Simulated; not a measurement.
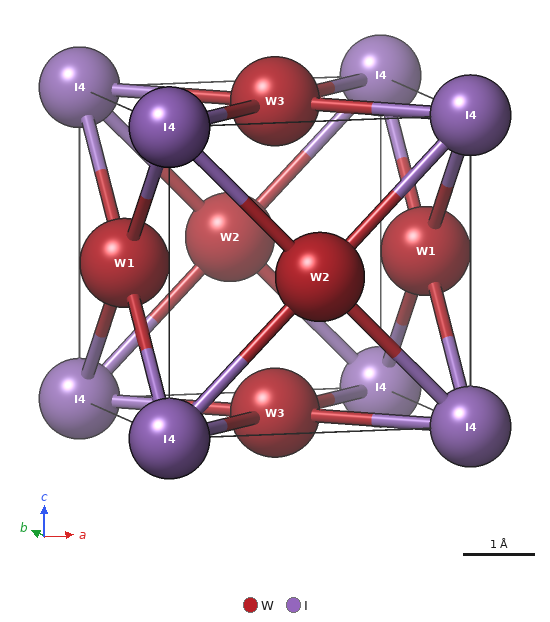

The starting structure (ball-and-stick view of the cell of the calculation, seen slightly off an axis; atoms are numbered from 1 in the order of the input).

**W₃I: geometry relaxation (part 1 of 2)**

W₃I (Pm-3m, 4 atoms in the cell), computed with DFT PBE, scalar-relativistic, plane waves, PAW, no spin polarisation.

The structure was made by swapping elements on the sites of another compound; it need not be a known phase. It belongs to a series of runs on one base structure; here: Cu3Au (L1_2) type (Pm-3m, No. 221). Figures and captions count atoms from 1; the log counts them from 0 in places.

Input
```yaml
crystal:
  lattice:
    - [4.4562373197, 0.0, 0.0]
    - [0.0, 4.4562373197, 0.0]
    - [0.0, 0.0, 4.4562373197]
  atoms:
    - { symbol: W, position: [0.0, 0.5, 0.5] }
    - { symbol: W, position: [0.5, 0.0, 0.5] }
    - { symbol: W, position: [0.5, 0.5, 0.0] }
    - { symbol: I, position: [0.0, 0.0, 0.0] }
basis:
  ecutwfc: 420
kpoints:
  mp_grid: { grid: [4, 4, 4] }
hamiltonian:
  xc: pbe
scf:
  occupations: { method: gaussian, width: 0.1 }
  lower_state_search: "off"
output:
  forces: true
  stress: true
  eigenvalues: true
relax:
  adjacent_minimum: "off"
  f_tol: 0.04
  max_steps: 70
  cell: { stress_tol: 0.4 }
```

Launched with:
```bash
dft run input.yaml --threads 1 --pin off --max-ram 2560MiB --backend cpu --events-out ev --progress --plain --runs-dir out
```

What the program printed
```
Engine: dft, x86_64-unknown-linux-gnu
Pseudopotentials: kind: paw
Pseudopotential: W, paw, valence charge 14, recommended cutoff 420 eV (normal), W.paw
Pseudopotential: I, paw, valence charge 17, recommended cutoff 420 eV (normal), I.paw
Functional definition: PBE
  parameter kappa = 0.804
  parameter beta = 0.06672455060314922
  exchange = pbe_x(kappa = kappa, mu = beta*pi^2/3)
  correlation = pbe_c(beta = beta)
Crystal: 4 atoms, lattice volume = 88.492 Å³
Basis set: ecut = 420 eV, 1743 PW (Γ), exchange–correlation on 60×60×60 points (8 copies of the dense FFT grid, shifted against one another)
Bands: 36, of which v1, the nominal top of the filled ones, is band 30 counted from 1 (29 counted from 0)
Symmetry: 48 space group operations
Space group: Pm-3m (ITA 221), of the structure as read, at distance tolerance 4.5e-5 Å
k-points: 10 of 64
Non-local potential: W, projectors of the file, l = 0: 3, l = 1: 2, l = 2: 2, l = 3: 1
Non-local potential: I, projectors of the file, l = 0: 2, l = 1: 2, l = 2: 2, l = 3: 2
PAW form: soft (Blöchl's): semilocal exchange-correlation on the pseudo side does not see the compensation charge
PAW one-centre angular grid: W, 590 points (default); XC on 64 Gauss nodes
PAW one-centre angular grid: I, 590 points (default); XC on 64 Gauss nodes
Initial density: superposition of atomic densities (neutral atoms: chi_scale 0, normalization atom), corrected by the library's trained network
Initial wavefunctions: pseudopotential atomic-orbital guess
Functional: x = pbe(κ = 0.804, μ = 0.2195149727645171), c = pbe(β = 0.06672455060314922)
SCF iter   1: F=—  HF=-38659.220830 eV  |F-HF|=—  |Δ(HF+E_count)|=         —  Δρ=5.74e-3  dr2=3.43e-2  ethr=1.77e-3  ⟨swp⟩=5.9  Hψ=1499  notcnv=0
preconditioner: auto → Kerker (q_TF=auto, 2.550 Å⁻¹)  [metal: Δε(μ)=0.064 eV  Ē_g=5.007 eV  σ=0.100 eV  W_gap=0.34  n_scr=26 (ndim 8)  ℏωp=19.7 eV  f_vac=0.000  D(μ)=8.06/eV (n_scr^D=92)]
SCF iter   2: F=—  HF=-38659.216143 eV  |F-HF|=—  |Δ(HF+E_count)|=   4.69e-3  Δρ=3.47e-3  dr2=1.23e-2  ethr=5.82e-5  ⟨swp⟩=1.8  Hψ=531  notcnv=0
SCF iter   3: F=—  HF=-38659.214585 eV  |F-HF|=—  |Δ(HF+E_count)|=   1.56e-3  Δρ=5.45e-4  dr2=3.94e-4  ethr=2.09e-5  ⟨swp⟩=2.0  Hψ=468  notcnv=0
SCF iter   4: F=—  HF=-38659.214524 eV  |F-HF|=—  |Δ(HF+E_count)|=   6.10e-5  Δρ=2.02e-4  dr2=2.98e-5  ethr=6.68e-7  ⟨swp⟩=2.1  Hψ=619  notcnv=0
SCF iter   5: F=—  HF=-38659.214428 eV  |F-HF|=—  |Δ(HF+E_count)|=   9.61e-5  Δρ=4.24e-5  dr2=2.09e-6  ethr=5.06e-8  ⟨swp⟩=2.0  Hψ=451  notcnv=0
SCF iter   6: F=-38659.214427 eV  HF=-38659.214427 eV  |F-HF|=7.18e-9  |Δ(HF+E_count)|=   3.40e-7  Δρ=9.31e-6  dr2=5.91e-8  ethr=1.69e-10  ⟨swp⟩=6.4  Hψ=1706  notcnv=0
SCF 1 converged in 6 iterations: F = -38659.214427 eV  dr2 = 5.91e-8
  greatest PAW one-centre occupation: 1.000 electrons in one spin orbital (limit 2), on the W atom at site 1 (counted from 0), in its partial waves of l = 0
relax step   1: F+E_penalty+E_count = -38659.21442745 eV  Δ(F+E_penalty+E_count) = +0.000e0 eV  max|allowed force component| = 2.964e-29 eV/Å  Δτ_max = 0.0000 Å  P = -24.027 GPa  Ω = 88.492 Å³  (6 SCF iters, dr2 threshold 1.00e-7 eV, accepted)
Crystal: 4 atoms, lattice volume = 76.171 Å³
Basis set: ecut = 420 eV, 1503 PW (Γ), exchange–correlation on 60×60×60 points (8 copies of the dense FFT grid, shifted against one another)
Initial density: handed on by an earlier stage of this run
Initial wavefunctions: those handed on with the density
iter 1 solved again at ethr=6.71e-4 eV; its pass at ethr=3.10e-3 eV (dr2=3.96e-1 eV) is discarded
SCF iter   1: F=—  HF=-38660.659748 eV  |F-HF|=—  |Δ(HF+E_count)|=         —  Δρ=1.29e-2  dr2=3.95e-1  ethr=6.71e-4  ⟨swp⟩=1.1  Hψ=1969  notcnv=0
preconditioner: auto → Kerker (q_TF=auto, 2.615 Å⁻¹)  [metal: Δε(μ)=0.049 eV  Ē_g=5.611 eV  σ=0.100 eV  W_gap=0.26  n_scr=26 (ndim 8)  ℏωp=21.3 eV  f_vac=0.000  D(μ)=8.16/eV (n_scr^D=92)]
SCF iter   2: F=—  HF=-38660.597135 eV  |F-HF|=—  |Δ(HF+E_count)|=   6.26e-2  Δρ=7.68e-3  dr2=1.49e-1  ethr=6.69e-4  ⟨swp⟩=1.8  Hψ=406  notcnv=0
SCF iter   3: F=—  HF=-38660.560169 eV  |F-HF|=—  |Δ(HF+E_count)|=   3.70e-2  Δρ=1.39e-3  dr2=1.96e-3  ethr=2.53e-4  ⟨swp⟩=2.0  Hψ=526  notcnv=0
SCF iter   4: F=—  HF=-38660.559763 eV  |F-HF|=—  |Δ(HF+E_count)|=   4.06e-4  Δρ=3.36e-4  dr2=7.24e-5  ethr=3.33e-6  ⟨swp⟩=2.0  Hψ=628  notcnv=0
SCF iter   5: F=—  HF=-38660.559726 eV  |F-HF|=—  |Δ(HF+E_count)|=   3.76e-5  Δρ=7.06e-5  dr2=3.68e-6  ethr=1.23e-7  ⟨swp⟩=2.1  Hψ=604  notcnv=0
SCF iter   6: F=-38660.559725 eV  HF=-38660.559725 eV  |F-HF|=6.42e-8  |Δ(HF+E_count)|=   6.49e-7  Δρ=1.51e-5  dr2=1.97e-7  ethr=6.78e-10  ⟨swp⟩=7.7  Hψ=1583  notcnv=0
SCF 2 converged in 6 iterations: F = -38660.559725 eV  dr2 = 1.97e-7
  greatest PAW one-centre occupation: 1.000 electrons in one spin orbital (limit 2), on the W atom at site 0 (counted from 0), in its partial waves of l = 0
relax step   2: F+E_penalty+E_count = -38660.55972493 eV  Δ(F+E_penalty+E_count) = -1.345e0 eV  max|allowed force component| = 7.297e-30 eV/Å  Δτ_max = 0.0000 Å  P = -8.676 GPa  Ω = 76.171 Å³  energy of the carried Pulay correction = +3.147e-3 eV  (6 SCF iters, dr2 threshold 4.00e-7 eV, accepted)
Crystal: 4 atoms, lattice volume = 70.627 Å³
Basis set: ecut = 420 eV, 1357 PW (Γ), exchange–correlation on 60×60×60 points (8 copies of the dense FFT grid, shifted against one another)
iter 1 solved again at ethr=2.65e-4 eV; its pass at ethr=3.10e-3 eV (dr2=1.56e-1 eV) is discarded
SCF iter   1: F=—  HF=-38660.695346 eV  |F-HF|=—  |Δ(HF+E_count)|=         —  Δρ=8.85e-3  dr2=1.57e-1  ethr=2.65e-4  ⟨swp⟩=1.1  Hψ=1927  notcnv=0
preconditioner: auto → Kerker (q_TF=auto, 2.648 Å⁻¹)  [metal: Δε(μ)=0.018 eV  Ē_g=6.060 eV  σ=0.100 eV  W_gap=0.10  n_scr=26 (ndim 8)  ℏωp=22.1 eV  f_vac=0.000  D(μ)=7.68/eV (n_scr^D=92)]
SCF iter   2: F=—  HF=-38660.670096 eV  |F-HF|=—  |Δ(HF+E_count)|=   2.53e-2  Δρ=4.91e-3  dr2=5.31e-2  ethr=2.65e-4  ⟨swp⟩=1.2  Hψ=362  notcnv=0
SCF iter   3: F=—  HF=-38660.657710 eV  |F-HF|=—  |Δ(HF+E_count)|=   1.24e-2  Δρ=9.98e-4  dr2=9.70e-4  ethr=9.00e-5  ⟨swp⟩=2.0  Hψ=487  notcnv=0
SCF iter   4: F=—  HF=-38660.657444 eV  |F-HF|=—  |Δ(HF+E_count)|=   2.66e-4  Δρ=2.71e-4  dr2=3.80e-5  ethr=1.64e-6  ⟨swp⟩=2.1  Hψ=579  notcnv=0
SCF iter   5: F=—  HF=-38660.657437 eV  |F-HF|=—  |Δ(HF+E_count)|=   7.22e-6  Δρ=4.99e-5  dr2=1.88e-6  ethr=6.43e-8  ⟨swp⟩=2.0  Hψ=623  notcnv=0
SCF iter   6: F=-38660.657437 eV  HF=-38660.657437 eV  |F-HF|=6.62e-8  |Δ(HF+E_count)|=   9.58e-8  Δρ=1.22e-5  dr2=1.27e-7  ethr=6.78e-10  ⟨swp⟩=7.2  Hψ=1594  notcnv=0
SCF 3 converged in 6 iterations: F = -38660.657437 eV  dr2 = 1.27e-7
  greatest PAW one-centre occupation: 0.999 electrons in one spin orbital (limit 2), on the W atom at site 2 (counted from 0), in its partial waves of l = 0
relax step   3: F+E_penalty+E_count = -38660.65743661 eV  Δ(F+E_penalty+E_count) = -9.771e-2 eV  max|allowed force component| = 1.837e-29 eV/Å  Δτ_max = 0.0000 Å  P = +3.937 GPa  Ω = 70.627 Å³  energy of the carried Pulay correction = +4.775e-3 eV  (6 SCF iters, dr2 threshold 4.00e-7 eV, accepted)
Crystal: 4 atoms, lattice volume = 72.269 Å³
Basis set: ecut = 420 eV, 1365 PW (Γ), exchange–correlation on 60×60×60 points (8 copies of the dense FFT grid, shifted against one another)
iter 1 solved again at ethr=3.06e-5 eV; its pass at ethr=3.10e-3 eV (dr2=1.81e-2 eV) is discarded
SCF iter   1: F=—  HF=-38660.679501 eV  |F-HF|=—  |Δ(HF+E_count)|=         —  Δρ=2.96e-3  dr2=1.82e-2  ethr=3.06e-5  ⟨swp⟩=1.6  Hψ=1714  notcnv=0
preconditioner: auto → Kerker (q_TF=auto, 2.638 Å⁻¹)  [metal: Δε(μ)=0.018 eV  Ē_g=6.033 eV  σ=0.100 eV  W_gap=0.10  n_scr=26 (ndim 8)  ℏωp=21.8 eV  f_vac=0.000  D(μ)=7.37/eV (n_scr^D=92)]
SCF iter   2: F=—  HF=-38660.676611 eV  |F-HF|=—  |Δ(HF+E_count)|=   2.89e-3  Δρ=1.65e-3  dr2=6.25e-3  ethr=3.06e-5  ⟨swp⟩=1.2  Hψ=362  notcnv=0
SCF iter   3: F=—  HF=-38660.675146 eV  |F-HF|=—  |Δ(HF+E_count)|=   1.47e-3  Δρ=3.10e-4  dr2=1.03e-4  ethr=1.06e-5  ⟨swp⟩=2.0  Hψ=502  notcnv=0
SCF iter   4: F=—  HF=-38660.675107 eV  |F-HF|=—  |Δ(HF+E_count)|=   3.91e-5  Δρ=7.45e-5  dr2=3.27e-6  ethr=1.74e-7  ⟨swp⟩=2.0  Hψ=546  notcnv=0
iter 5 did not close the SCF: its close was put off for the readings that it lacked (scf_convergence_deferred on its scf_iter line)
SCF iter   5: F=-38660.675107 eV  HF=-38660.675107 eV  |F-HF|=3.36e-8  |Δ(HF+E_count)|=   2.97e-7  Δρ=1.46e-5  dr2=1.33e-7  ethr=5.54e-9  ⟨swp⟩=2.0  Hψ=618  notcnv=0
SCF iter   6: F=-38660.675107 eV  HF=-38660.675107 eV  |F-HF|=2.87e-9  |Δ(HF+E_count)|=   5.24e-9  Δρ=2.98e-6  dr2=7.39e-9  ethr=2.26e-10  ⟨swp⟩=3.3  Hψ=1312  notcnv=0
SCF 4 converged in 6 iterations: F = -38660.675107 eV  dr2 = 7.39e-9
  greatest PAW one-centre occupation: 1.000 electrons in one spin orbital (limit 2), on the W atom at site 2 (counted from 0), in its partial waves of l = 0
relax step   4: F+E_penalty+E_count = -38660.67510661 eV  Δ(F+E_penalty+E_count) = -1.767e-2 eV  max|allowed force component| = 4.174e-30 eV/Å  Δτ_max = 0.0000 Å  P = -0.312 GPa  Ω = 72.269 Å³  energy of the carried Pulay correction = +4.277e-3 eV  (6 SCF iters, dr2 threshold 4.00e-7 eV, accepted)
Initial wavefunctions: pseudopotential atomic-orbital guess (no wavefunctions were taken with the density)
iter 1 solved again at ethr=1.08e-7 eV; its pass at ethr=3.10e-3 eV (dr2=6.40e-5 eV) is discarded
SCF iter   1: F=—  HF=-38660.671649 eV  |F-HF|=—  |Δ(HF+E_count)|=         —  Δρ=3.53e-4  dr2=1.20e-5  ethr=1.08e-7  ⟨swp⟩=3.2  Hψ=2489  notcnv=0
preconditioner: auto → Kerker (q_TF=auto, 2.638 Å⁻¹)  [metal: Δε(μ)=0.046 eV  Ē_g=6.014 eV  σ=0.100 eV  W_gap=0.26  n_scr=26 (ndim 8)  ℏωp=21.8 eV  f_vac=0.000  D(μ)=7.62/eV (n_scr^D=92)]
SCF iter   2: F=—  HF=-38660.671656 eV  |F-HF|=—  |Δ(HF+E_count)|=   6.21e-6  Δρ=1.88e-4  dr2=3.41e-6  ethr=2.04e-8  ⟨swp⟩=2.1  Hψ=482  notcnv=0
SCF iter   3: F=—  HF=-38660.671654 eV  |F-HF|=—  |Δ(HF+E_count)|=   2.03e-6  Δρ=1.13e-5  dr2=2.48e-8  ethr=5.77e-9  ⟨swp⟩=2.6  Hψ=654  notcnv=0
SCF iter   4: F=—  HF=-38660.671654 eV  |F-HF|=—  |Δ(HF+E_count)|=   7.00e-9  Δρ=2.66e-6  dr2=3.67e-9  ethr=4.20e-11  ⟨swp⟩=2.0  Hψ=576  notcnv=0
iter 5 did not close the SCF: its close was put off for the readings that it lacked (scf_convergence_deferred on its scf_iter line)
SCF iter   5: F=-38660.671654 eV  HF=-38660.671654 eV  |F-HF|=7.28e-12  |Δ(HF+E_count)|=  3.42e-10  Δρ=2.65e-7  dr2=3.20e-11  ethr=6.23e-12  ⟨swp⟩=2.0  Hψ=492  notcnv=0
SCF iter   6: F=-38660.671654 eV  HF=-38660.671654 eV  |F-HF|=0.00e0  |Δ(HF+E_count)|=  2.18e-11  Δρ=7.41e-8  dr2=3.76e-12  ethr=1.00e-12  ⟨swp⟩=2.9  Hψ=1114  notcnv=0
SCF 5 converged in 6 iterations: F = -38660.671654 eV  dr2 = 3.76e-12
relax step   5: F+E_penalty+E_count = -38660.67165362 eV  Δ(F+E_penalty+E_count) = +3.453e-3 eV  max|allowed force component| = 4.799e-30 eV/Å  Δτ_max = 0.0000 Å  P = -0.339 GPa  Ω = 72.269 Å³  stress off target by 3.39e-1 GPa  SCF on the basis re-selected at this cell (its energy is not comparable with the rows above)  (6 SCF iters)
```

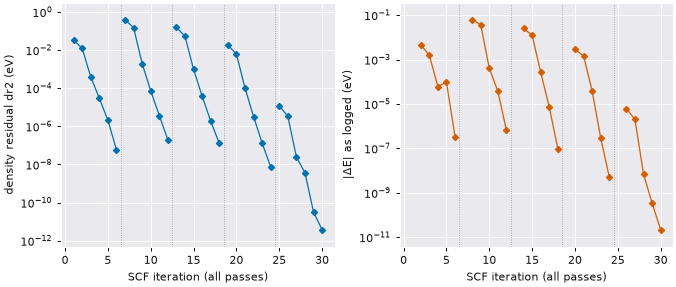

Convergence of the self-consistent field: density residual dr2 and size of the energy change against the SCF iteration. The dotted lines part the SCF passes of the relaxation: geometry steps, rejected trials and re-solves on a re-selected basis. The 5 passes take 6 iterations each, 30 in all.

Run time: the PBE cell relaxation behind this (4 atoms in its input) needed 5.8 s of wall time on one thread of Intel Xeon 6975P-C (Granite Rapids), with a peak memory of 0.38 GiB. The host was shared, so the time is rough. The program was a development build.
